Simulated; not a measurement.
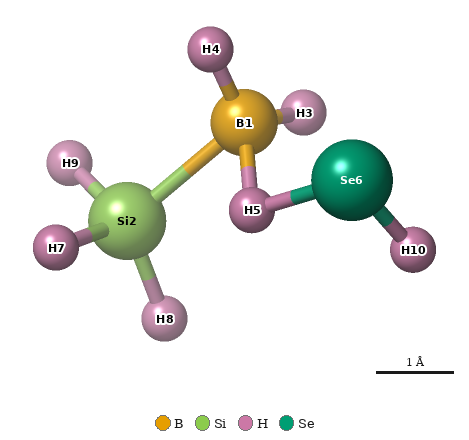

Figure 1. The input geometry (ball-and-stick view, seen at a tilt; atoms are numbered from 1 in the order of the input). Bond lengths as drawn: B–H 1.20 to 1.42 Å, B–Si 2.06 Å, H–Se 1.46 to 1.61 Å and H–Si 1.48 to 1.49 Å.

Molecular dynamics, with input and output: BSiH7Se (part 1 of 3)

BSiH7Se, computed with UKS BHLYP/def2-SVP.

It belongs to a series of runs on one base structure; here: dynamics from the highest image of the converged band. Figures and captions count atoms from 1; the log counts them from 0 in places.

### Input
```yaml
crystal:
  periodic: [false, false, false]
  atoms:
    - { symbol: B, position_ang: [-0.055359, -0.897818, -0.115533] }
    - { symbol: Si, position_ang: [0.48594, 0.910094, -0.94866] }
    - { symbol: H, position_ang: [-1.137914, -1.225263, -0.502096] }
    - { symbol: H, position_ang: [0.866234, -1.662355, -0.139423] }
    - { symbol: H, position_ang: [0.04972, 0.035394, 0.951953] }
    - { symbol: Se, position_ang: [-0.371014, -0.899179, 2.195546] }
    - { symbol: H, position_ang: [1.7498, 1.475849, -0.412693] }
    - { symbol: H, position_ang: [-0.563784, 1.953158, -0.82197] }
    - { symbol: H, position_ang: [0.675567, 0.598254, -2.388185] }
    - { symbol: H, position_ang: [-1.69929, -0.288236, 2.180863] }
magnetization:
  spin_polarized: true
basis:
  gaussian: { orbitals: def2-SVP }
hamiltonian:
  xc: { name: BHLYP }
md:
  timestep: 0.5
  n_steps: 200
  ensemble: nve
  temperature: 300.0
  initial_velocities: maxwell_boltzmann
  seed: 2445
```

Machine: 4 threads of Arm Neoverse N1, 16 GiB of memory available, shared host.

Launched with:
```bash
dft run input.yaml --threads 4 --pin off --max-ram 5120MiB --backend cpu --events-out ev --progress --plain --runs-dir out
```

### Output
```
Engine: dft, aarch64-unknown-linux-gnu
Functional definition: BHLYP
  parameter a = 0.5
  exchange = (1 - a)*b88_x + a*exact_x
  correlation = lyp_c
1053 factors; integrals over basis functions are off by at most 3.3e-4 eV
mean field evaluation 1: about -74002.6138 eV, gradient 1.4e1 eV
mean field evaluation 2: about -74003.0886 eV, gradient 1.2e1 eV
mean field evaluation 4: about -74003.9952 eV, gradient 6.2e-1 eV
mean field evaluation 8: about -74004.0201 eV, gradient 2.6e-2 eV
mean field evaluation 16: about -74004.0201 eV, gradient 3.0e-5 eV
mean field -74004.02014495 eV, -2719.5975786003 hartree, gradient 3.0e-5 eV, S^2 0.000000; 0 other end points of the search recorded, 0 dependent functions left out
the calculation of the forces begins
reference -74004.02032229 eV, -2719.5975851175 hartree; 30, 30 occupied and 69, 69 virtual orbitals, 1053 factors
md step     0: t =     0.00 fs  T =   300.0 K  F+E_penalty+E_count = -74004.02014495 eV  E_kin = 0.310224 eV  conserved = -74003.70992095 eV  (29 SCF iters)
these checks for a lower state are left out or cut short: starts, cluster_reference, orbital_swaps, neighbouring_geometries, increment
1053 factors; integrals over basis functions are off by at most 3.2e-4 eV
mean field -74004.01442576 eV, -2719.5973684242 hartree, gradient 2.2e-5 eV, S^2 0.000000; 0 other end points of the search recorded, 0 dependent functions left out
the calculation of the forces begins
reference -74004.01460336 eV, -2719.5973749508 hartree; 30, 30 occupied and 69, 69 virtual orbitals, 1053 factors
md step     1: t =     0.50 fs  T =   294.5 K  F+E_penalty+E_count = -74004.01442576 eV  E_kin = 0.304542 eV  conserved = -74003.70988424 eV  (32 SCF iters)
[... from here on the SCF iterations and repeated set-up lines of each step are left out, up to the last step ...]
md step     2: t =     1.00 fs  T =   279.0 K  F+E_penalty+E_count = -74003.99823543 eV  E_kin = 0.288478 eV  conserved = -74003.70975762 eV  (32 SCF iters)
md step     3: t =     1.50 fs  T =   255.4 K  F+E_penalty+E_count = -74003.97366665 eV  E_kin = 0.264100 eV  conserved = -74003.70956650 eV  (32 SCF iters)
md step     4: t =     2.00 fs  T =   226.8 K  F+E_penalty+E_count = -74003.94385692 eV  E_kin = 0.234516 eV  conserved = -74003.70934063 eV  (32 SCF iters)
md step     5: t =     2.50 fs  T =   196.7 K  F+E_penalty+E_count = -74003.91250535 eV  E_kin = 0.203396 eV  conserved = -74003.70910979 eV  (32 SCF iters)
md step     6: t =     3.00 fs  T =   168.7 K  F+E_penalty+E_count = -74003.88337680 eV  E_kin = 0.174473 eV  conserved = -74003.70890418 eV  (32 SCF iters)
md step     7: t =     3.50 fs  T =   146.1 K  F+E_penalty+E_count = -74003.85981270 eV  E_kin = 0.151061 eV  conserved = -74003.70875158 eV  (26 SCF iters)
md step     8: t =     4.00 fs  T =   131.1 K  F+E_penalty+E_count = -74003.84427586 eV  E_kin = 0.135600 eV  conserved = -74003.70867611 eV  (26 SCF iters)
md step     9: t =     4.50 fs  T =   125.0 K  F+E_penalty+E_count = -74003.83796925 eV  E_kin = 0.129275 eV  conserved = -74003.70869405 eV  (26 SCF iters)
md step    10: t =     5.00 fs  T =   127.5 K  F+E_penalty+E_count = -74003.84060257 eV  E_kin = 0.131797 eV  conserved = -74003.70880569 eV  (26 SCF iters)
md step    11: t =     5.50 fs  T =   136.7 K  F+E_penalty+E_count = -74003.85040235 eV  E_kin = 0.141409 eV  conserved = -74003.70899365 eV  (28 SCF iters)
md step    12: t =     6.00 fs  T =   150.1 K  F+E_penalty+E_count = -74003.86441162 eV  E_kin = 0.155191 eV  conserved = -74003.70922062 eV  (27 SCF iters)
md step    13: t =     6.50 fs  T =   164.0 K  F+E_penalty+E_count = -74003.87907226 eV  E_kin = 0.169634 eV  conserved = -74003.70943853 eV  (32 SCF iters)
md step    14: t =     7.00 fs  T =   175.4 K  F+E_penalty+E_count = -74003.89097388 eV  E_kin = 0.181375 eV  conserved = -74003.70959881 eV  (32 SCF iters)
md step    15: t =     7.50 fs  T =   181.7 K  F+E_penalty+E_count = -74003.89760285 eV  E_kin = 0.187938 eV  conserved = -74003.70966528 eV  (31 SCF iters)
md step    16: t =     8.00 fs  T =   182.1 K  F+E_penalty+E_count = -74003.89789886 eV  E_kin = 0.188275 eV  conserved = -74003.70962376 eV  (31 SCF iters)
md step    17: t =     8.50 fs  T =   176.9 K  F+E_penalty+E_count = -74003.89246426 eV  E_kin = 0.182976 eV  conserved = -74003.70948845 eV  (32 SCF iters)
md step    18: t =     9.00 fs  T =   168.3 K  F+E_penalty+E_count = -74003.88333996 eV  E_kin = 0.174041 eV  conserved = -74003.70929909 eV  (32 SCF iters)
md step    19: t =     9.50 fs  T =   158.9 K  F+E_penalty+E_count = -74003.87338298 eV  E_kin = 0.164271 eV  conserved = -74003.70911240 eV  (30 SCF iters)
md step    20: t =    10.00 fs  T =   151.3 K  F+E_penalty+E_count = -74003.86540229 eV  E_kin = 0.156420 eV  conserved = -74003.70898180 eV  (32 SCF iters)
md step    21: t =    10.50 fs  T =   147.4 K  F+E_penalty+E_count = -74003.86133490 eV  E_kin = 0.152394 eV  conserved = -74003.70894095 eV  (32 SCF iters)
md step    22: t =    11.00 fs  T =   147.7 K  F+E_penalty+E_count = -74003.86174078 eV  E_kin = 0.152751 eV  conserved = -74003.70899018 eV  (32 SCF iters)
md step    23: t =    11.50 fs  T =   151.5 K  F+E_penalty+E_count = -74003.86579668 eV  E_kin = 0.156698 eV  conserved = -74003.70909877 eV  (32 SCF iters)
md step    24: t =    12.00 fs  T =   157.2 K  F+E_penalty+E_count = -74003.87175493 eV  E_kin = 0.162534 eV  conserved = -74003.70922129 eV  (32 SCF iters)
md step    25: t =    12.50 fs  T =   162.8 K  F+E_penalty+E_count = -74003.87764237 eV  E_kin = 0.168328 eV  conserved = -74003.70931473 eV  (32 SCF iters)
md step    26: t =    13.00 fs  T =   166.9 K  F+E_penalty+E_count = -74003.88192125 eV  E_kin = 0.172567 eV  conserved = -74003.70935439 eV  (32 SCF iters)
md step    27: t =    13.50 fs  T =   168.8 K  F+E_penalty+E_count = -74003.88388900 eV  E_kin = 0.174553 eV  conserved = -74003.70933644 eV  (32 SCF iters)
md step    28: t =    14.00 fs  T =   168.7 K  F+E_penalty+E_count = -74003.88375059 eV  E_kin = 0.174476 eV  conserved = -74003.70927496 eV  (33 SCF iters)
md step    29: t =    14.50 fs  T =   167.5 K  F+E_penalty+E_count = -74003.88241352 eV  E_kin = 0.173220 eV  conserved = -74003.70919310 eV  (29 SCF iters)
md step    30: t =    15.00 fs  T =   166.3 K  F+E_penalty+E_count = -74003.88113048 eV  E_kin = 0.172014 eV  conserved = -74003.70911600 eV  (29 SCF iters)
md step    31: t =    15.50 fs  T =   166.4 K  F+E_penalty+E_count = -74003.88111242 eV  E_kin = 0.172049 eV  conserved = -74003.70906351 eV  (29 SCF iters)
md step    32: t =    16.00 fs  T =   168.4 K  F+E_penalty+E_count = -74003.88321091 eV  E_kin = 0.174163 eV  conserved = -74003.70904815 eV  (29 SCF iters)
md step    33: t =    16.50 fs  T =   172.8 K  F+E_penalty+E_count = -74003.88771704 eV  E_kin = 0.178643 eV  conserved = -74003.70907363 eV  (29 SCF iters)
md step    34: t =    17.00 fs  T =   179.1 K  F+E_penalty+E_count = -74003.89429495 eV  E_kin = 0.185159 eV  conserved = -74003.70913612 eV  (29 SCF iters)
md step    35: t =    17.50 fs  T =   186.5 K  F+E_penalty+E_count = -74003.90203870 eV  E_kin = 0.192813 eV  conserved = -74003.70922532 eV  (29 SCF iters)
md step    36: t =    18.00 fs  T =   193.7 K  F+E_penalty+E_count = -74003.90963362 eV  E_kin = 0.200307 eV  conserved = -74003.70932659 eV  (29 SCF iters)
md step    37: t =    18.50 fs  T =   199.4 K  F+E_penalty+E_count = -74003.91559212 eV  E_kin = 0.206171 eV  conserved = -74003.70942102 eV  (29 SCF iters)
md step    38: t =    19.00 fs  T =   202.2 K  F+E_penalty+E_count = -74003.91853857 eV  E_kin = 0.209048 eV  conserved = -74003.70949025 eV  (29 SCF iters)
md step    39: t =    19.50 fs  T =   201.1 K  F+E_penalty+E_count = -74003.91749691 eV  E_kin = 0.207978 eV  conserved = -74003.70951929 eV  (29 SCF iters)
md step    40: t =    20.00 fs  T =   196.0 K  F+E_penalty+E_count = -74003.91213355 eV  E_kin = 0.202636 eV  conserved = -74003.70949758 eV  (29 SCF iters)
md step    41: t =    20.50 fs  T =   187.1 K  F+E_penalty+E_count = -74003.90291028 eV  E_kin = 0.193486 eV  conserved = -74003.70942401 eV  (30 SCF iters)
md step    42: t =    21.00 fs  T =   175.8 K  F+E_penalty+E_count = -74003.89109545 eV  E_kin = 0.181788 eV  conserved = -74003.70930783 eV  (28 SCF iters)
md step    43: t =    21.50 fs  T =   163.9 K  F+E_penalty+E_count = -74003.87861173 eV  E_kin = 0.169443 eV  conserved = -74003.70916845 eV  (29 SCF iters)
md step    44: t =    22.00 fs  T =   153.5 K  F+E_penalty+E_count = -74003.86772352 eV  E_kin = 0.158690 eV  conserved = -74003.70903347 eV  (28 SCF iters)
md step    45: t =    22.50 fs  T =   146.7 K  F+E_penalty+E_count = -74003.86059952 eV  E_kin = 0.151666 eV  conserved = -74003.70893394 eV  (28 SCF iters)
md step    46: t =    23.00 fs  T =   145.0 K  F+E_penalty+E_count = -74003.85882398 eV  E_kin = 0.149926 eV  conserved = -74003.70889749 eV  (29 SCF iters)
md step    47: t =    23.50 fs  T =   149.0 K  F+E_penalty+E_count = -74003.86296896 eV  E_kin = 0.154030 eV  conserved = -74003.70893904 eV  (29 SCF iters)
md step    48: t =    24.00 fs  T =   157.9 K  F+E_penalty+E_count = -74003.87236730 eV  E_kin = 0.163314 eV  conserved = -74003.70905311 eV  (29 SCF iters)
md step    49: t =    24.50 fs  T =   170.2 K  F+E_penalty+E_count = -74003.88520125 eV  E_kin = 0.175989 eV  conserved = -74003.70921256 eV  (28 SCF iters)
md step    50: t =    25.00 fs  T =   183.3 K  F+E_penalty+E_count = -74003.89892491 eV  E_kin = 0.189549 eV  conserved = -74003.70937606 eV  (26 SCF iters)
md step    51: t =    25.50 fs  T =   194.8 K  F+E_penalty+E_count = -74003.91090409 eV  E_kin = 0.201402 eV  conserved = -74003.70950231 eV  (34 SCF iters)
md step    52: t =    26.00 fs  T =   202.6 K  F+E_penalty+E_count = -74003.91906092 eV  E_kin = 0.209498 eV  conserved = -74003.70956311 eV  (34 SCF iters)
md step    53: t =    26.50 fs  T =   205.8 K  F+E_penalty+E_count = -74003.92232308 eV  E_kin = 0.212773 eV  conserved = -74003.70954999 eV  (33 SCF iters)
md step    54: t =    27.00 fs  T =   204.3 K  F+E_penalty+E_count = -74003.92077728 eV  E_kin = 0.211306 eV  conserved = -74003.70947151 eV  (33 SCF iters)
md step    55: t =    27.50 fs  T =   199.4 K  F+E_penalty+E_count = -74003.91555566 eV  E_kin = 0.206209 eV  conserved = -74003.70934618 eV  (34 SCF iters)
md step    56: t =    28.00 fs  T =   192.8 K  F+E_penalty+E_count = -74003.90855856 eV  E_kin = 0.199364 eV  conserved = -74003.70919476 eV  (34 SCF iters)
md step    57: t =    28.50 fs  T =   186.7 K  F+E_penalty+E_count = -74003.90212832 eV  E_kin = 0.193091 eV  conserved = -74003.70903726 eV  (33 SCF iters)
md step    58: t =    29.00 fs  T =   183.6 K  F+E_penalty+E_count = -74003.89874238 eV  E_kin = 0.189854 eV  conserved = -74003.70888866 eV  (29 SCF iters)
md step    59: t =    29.50 fs  T =   185.7 K  F+E_penalty+E_count = -74003.90076111 eV  E_kin = 0.191999 eV  conserved = -74003.70876184 eV  (30 SCF iters)
md step    60: t =    30.00 fs  T =   194.9 K  F+E_penalty+E_count = -74003.91021374 eV  E_kin = 0.201546 eV  conserved = -74003.70866819 eV  (28 SCF iters)
md step    61: t =    30.50 fs  T =   212.7 K  F+E_penalty+E_count = -74003.92860886 eV  E_kin = 0.219990 eV  conserved = -74003.70861931 eV  (28 SCF iters)
md step    62: t =    31.00 fs  T =   239.9 K  F+E_penalty+E_count = -74003.95675319 eV  E_kin = 0.248127 eV  conserved = -74003.70862596 eV  (29 SCF iters)
md step    63: t =    31.50 fs  T =   276.5 K  F+E_penalty+E_count = -74003.99458587 eV  E_kin = 0.285888 eV  conserved = -74003.70869810 eV  (33 SCF iters)
md step    64: t =    32.00 fs  T =   321.3 K  F+E_penalty+E_count = -74004.04104535 eV  E_kin = 0.332206 eV  conserved = -74003.70883980 eV  (33 SCF iters)
md step    65: t =    32.50 fs  T =   372.3 K  F+E_penalty+E_count = -74004.09401987 eV  E_kin = 0.384973 eV  conserved = -74003.70904716 eV  (33 SCF iters)
md step    66: t =    33.00 fs  T =   426.6 K  F+E_penalty+E_count = -74004.15043498 eV  E_kin = 0.441132 eV  conserved = -74003.70930252 eV  (31 SCF iters)
md step    67: t =    33.50 fs  T =   480.6 K  F+E_penalty+E_count = -74004.20654669 eV  E_kin = 0.496975 eV  conserved = -74003.70957202 eV  (32 SCF iters)
md step    68: t =    34.00 fs  T =   530.6 K  F+E_penalty+E_count = -74004.25847259 eV  E_kin = 0.548664 eV  conserved = -74003.70980842 eV  (32 SCF iters)
md step    69: t =    34.50 fs  T =   573.4 K  F+E_penalty+E_count = -74004.30291022 eV  E_kin = 0.592947 eV  conserved = -74003.70996350 eV  (31 SCF iters)
md step    70: t =    35.00 fs  T =   607.1 K  F+E_penalty+E_count = -74004.33784986 eV  E_kin = 0.627838 eV  conserved = -74003.71001196 eV  (30 SCF iters)
md step    71: t =    35.50 fs  T =   631.4 K  F+E_penalty+E_count = -74004.36293662 eV  E_kin = 0.652960 eV  conserved = -74003.70997668 eV  (31 SCF iters)
md step    72: t =    36.00 fs  T =   647.1 K  F+E_penalty+E_count = -74004.37912557 eV  E_kin = 0.669187 eV  conserved = -74003.70993884 eV  (31 SCF iters)
md step    73: t =    36.50 fs  T =   655.2 K  F+E_penalty+E_count = -74004.38753397 eV  E_kin = 0.677528 eV  conserved = -74003.71000591 eV  (31 SCF iters)
md step    74: t =    37.00 fs  T =   655.4 K  F+E_penalty+E_count = -74004.38796142 eV  E_kin = 0.677720 eV  conserved = -74003.71024115 eV  (30 SCF iters)
md step    75: t =    37.50 fs  T =   645.5 K  F+E_penalty+E_count = -74004.37808409 eV  E_kin = 0.667495 eV  conserved = -74003.71058869 eV  (30 SCF iters)
md step    76: t =    38.00 fs  T =   622.3 K  F+E_penalty+E_count = -74004.35435482 eV  E_kin = 0.643503 eV  conserved = -74003.71085162 eV  (30 SCF iters)
md step    77: t =    38.50 fs  T =   584.2 K  F+E_penalty+E_count = -74004.31484922 eV  E_kin = 0.604080 eV  conserved = -74003.71076923 eV  (30 SCF iters)
md step    78: t =    39.00 fs  T =   534.5 K  F+E_penalty+E_count = -74004.26290136 eV  E_kin = 0.552723 eV  conserved = -74003.71017871 eV  (30 SCF iters)
md step    79: t =    39.50 fs  T =   483.5 K  F+E_penalty+E_count = -74004.20918789 eV  E_kin = 0.500009 eV  conserved = -74003.70917868 eV  (27 SCF iters)
md step    80: t =    40.00 fs  T =   446.6 K  F+E_penalty+E_count = -74004.16995241 eV  E_kin = 0.461784 eV  conserved = -74003.70816833 eV  (31 SCF iters)
md step    81: t =    40.50 fs  T =   438.4 K  F+E_penalty+E_count = -74004.16096444 eV  E_kin = 0.453305 eV  conserved = -74003.70765900 eV  (31 SCF iters)
md step    82: t =    41.00 fs  T =   466.2 K  F+E_penalty+E_count = -74004.19001517 eV  E_kin = 0.482070 eV  conserved = -74003.70794493 eV  (31 SCF iters)
md step    83: t =    41.50 fs  T =   525.8 K  F+E_penalty+E_count = -74004.25266085 eV  E_kin = 0.543766 eV  conserved = -74003.70889456 eV  (31 SCF iters)
md step    84: t =    42.00 fs  T =   603.5 K  F+E_penalty+E_count = -74004.33412170 eV  E_kin = 0.624060 eV  conserved = -74003.71006187 eV  (31 SCF iters)
md step    85: t =    42.50 fs  T =   681.6 K  F+E_penalty+E_count = -74004.41582011 eV  E_kin = 0.704826 eV  conserved = -74003.71099423 eV  (31 SCF iters)
md step    86: t =    43.00 fs  T =   745.3 K  F+E_penalty+E_count = -74004.48220994 eV  E_kin = 0.770748 eV  conserved = -74003.71146185 eV  (30 SCF iters)
md step    87: t =    43.50 fs  T =   786.2 K  F+E_penalty+E_count = -74004.52449749 eV  E_kin = 0.813016 eV  conserved = -74003.71148162 eV  (30 SCF iters)
md step    88: t =    44.00 fs  T =   802.2 K  F+E_penalty+E_count = -74004.54073044 eV  E_kin = 0.829523 eV  conserved = -74003.71120725 eV  (31 SCF iters)
md step    89: t =    44.50 fs  T =   795.8 K  F+E_penalty+E_count = -74004.53372994 eV  E_kin = 0.822921 eV  conserved = -74003.71080884 eV  (31 SCF iters)
```

Run time: the BHLYP/def2-SVP dynamics run behind this (10 atoms in its input) needed 11 min (wall time) on 4 threads of Arm Neoverse N1. The machine was shared, so the time is rough. The program was a development build.
